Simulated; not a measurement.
# Electrostatic potential of six layers of 1T-MgCl₂

Six layers of 1T-MgCl₂ between vacuum on both sides (PBE-D3(BJ), 18 × 18 k-points in the plane). The curve is the electrostatic potential energy of an electron, averaged over planes parallel to the surface; zero is the valence edge.

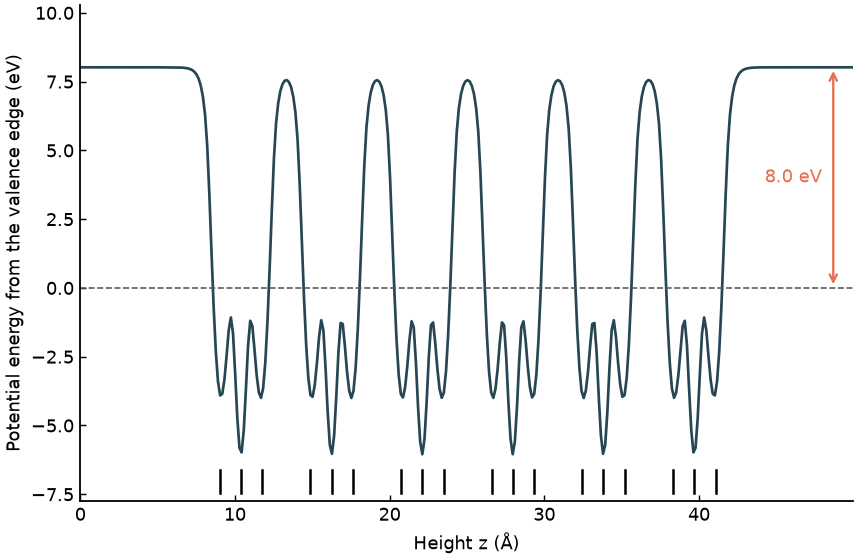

Away from the layers the potential is flat, and its height above the valence edge is the ionisation energy: 8.0 eV on both faces. The ticks at the foot mark the 18 atomic layers, 32.1 Å from the first to the last. Near the atoms the curve depends on how their cores are smoothed; only its flat parts count here. PBE puts the valence edge too high as a rule, so measured ionisation energies tend to be larger.

Values given without a source come from calculations.

The run (SCF, bands and DOS, PBE-D3(BJ), MgCl2, 18 atoms, k-mesh 18×18×1, cutoff 420 eV) took 1.9 min on 4 threads of Arm Neoverse V2, shared host.
